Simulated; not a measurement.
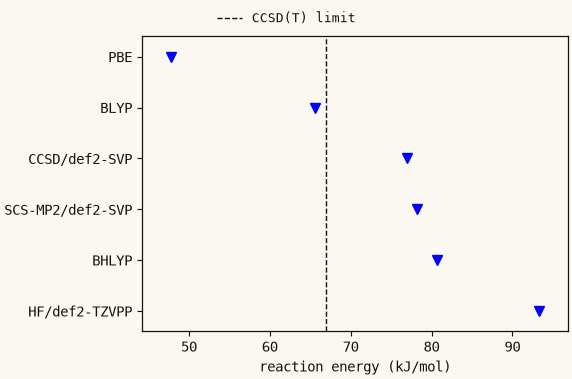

Electronic reaction energy of Si₂H₄OF₂ (F[SiH2]O[SiH2]F) + H₂Te ([TeH2]) → SiH₃TeF (F[SiH2][TeH]) + SiH₃OF (O[SiH2]F) (SMILES in brackets) at several levels (functionals in def2-TZVPP unless a basis is named), isolated molecules at PBE0-D4 triple-zeta geometries, minima by their frequencies, no zero-point or thermal terms. The line is frozen-core CCSD(T) at the basis limit (MP2 extrapolated from triple and quadruple zeta, plus CCSD(T) less MP2 in a smaller set). The distance of CCSD/def2-SVP and SCS-MP2/def2-SVP to the limit includes basis error. Core potentials past Kr. The limit lies 6.7 kJ/mol from CCSD(T)/def2-TZVPP, so the line itself is uncertain by a part of that.

Q: What range do the values span, the line included?

A: From 47.8 kJ/mol (PBE) to 93.3 kJ/mol (HF/def2-TZVPP).

Q: Give the values.

A:
| level | kJ/mol | less CCSD(T) limit |
| --- | --- | --- |
| PBE | 47.8 | −19.1 |
| BLYP | 65.6 | −1.4 |
| CCSD/def2-SVP | 76.9 | 10.0 |
| SCS-MP2/def2-SVP | 78.2 | 11.3 |
| BHLYP | 80.6 | 13.7 |
| HF/def2-TZVPP | 93.3 | 26.3 |
| CCSD(T) limit | 66.9 | 0.0 |

Note: outer-core shells are correlated without core-valence functions, which makes the correlated values less sure; spin-orbit coupling is left out, and with Te it can shift these values; one conformer of each flexible molecule.
